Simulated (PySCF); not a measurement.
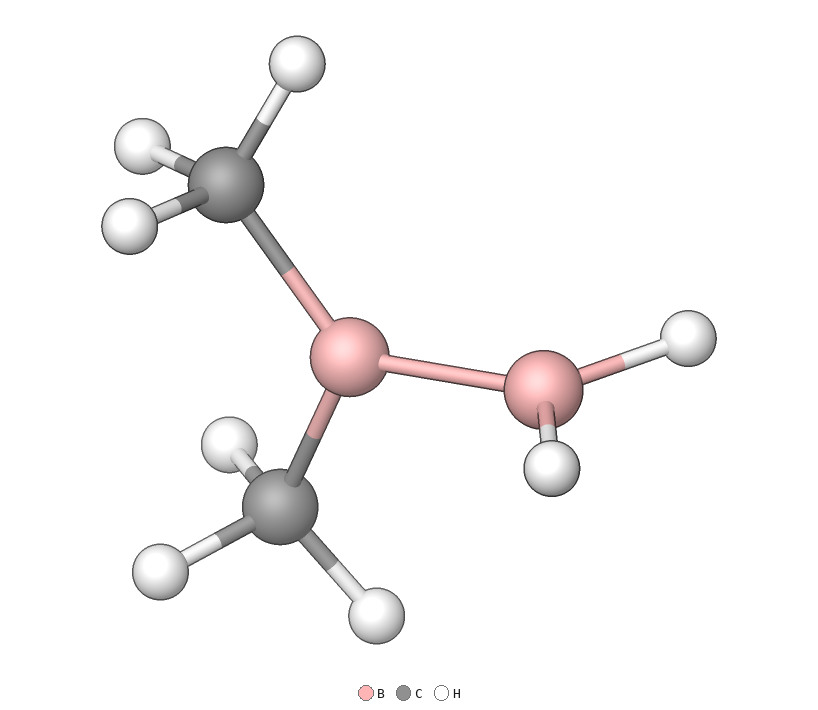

Figure drawn from computed geometries.

The picture shows a molecular structure as a ball-and-stick model.

> Count the atoms of each element.

C₂H₈B₂, 12 atoms: 2 carbon, 8 hydrogen and 2 boron.

> Name functional groups in it.

Among them: B–H bond.

> Does it have rings?

It has no ring.

> How many bonds of each kind are drawn?

6 C–H, 2 C–B, 2 B–H, 1 B–B.

> What is its SMILES?

BB(C)C

The PBE0-D3(BJ)/def2-SVP geometry optimisation behind this (12 atoms in its input) took 14 s of wall time on one thread of Arm Neoverse V1, with a peak memory of 0.4 GiB. The host was shared, so the time is rough.
